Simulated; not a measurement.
# Work function of Ca(100) under I

PBE in the unnamed code; the work function is that of the covered face.

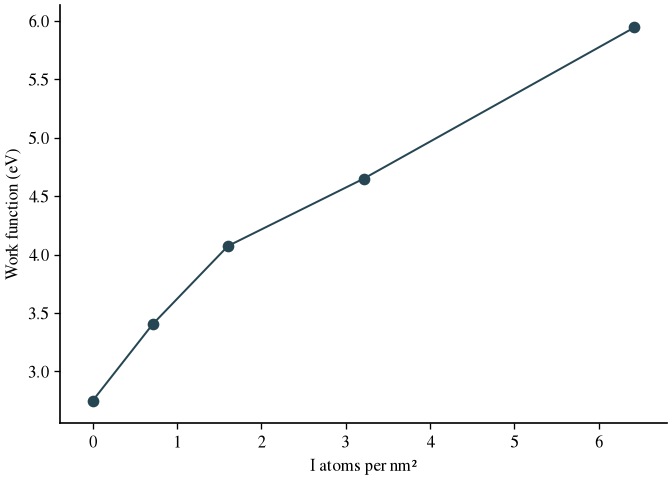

The clean face has 2.75 eV. With I the work function rises to 5.94 eV at 6.4 per nm², the densest layer that was run. I was placed on top of metal atoms in every run. Whether layers this dense form on the real surface, or with other sites, isn't tested.

Unless a measurement is named, the values are calculated.

Wall times in the study that this comes from, which may hold more runs than are used here (unnamed code, PBE, cutoff 420 eV), all on 4 threads of Arm Neoverse V2, shared host:

| run | formula | atoms | k-mesh | wall time |
| --- | --- | --- | --- | --- |
| relaxation of atoms | Ca | 4 | 8×8×1 | 13 s |
| relaxation of atoms | Ca36I | 37 | 3×3×1 | 12 min |
| relaxation of atoms and DOS | Ca16I | 17 | 4×4×1 | 3 min |
| relaxation of atoms and DOS | Ca8I | 18 | 4×4×1 | 4.1 min |
| relaxation of atoms | Ca4I | 5 | 8×8×1 | 43 s |
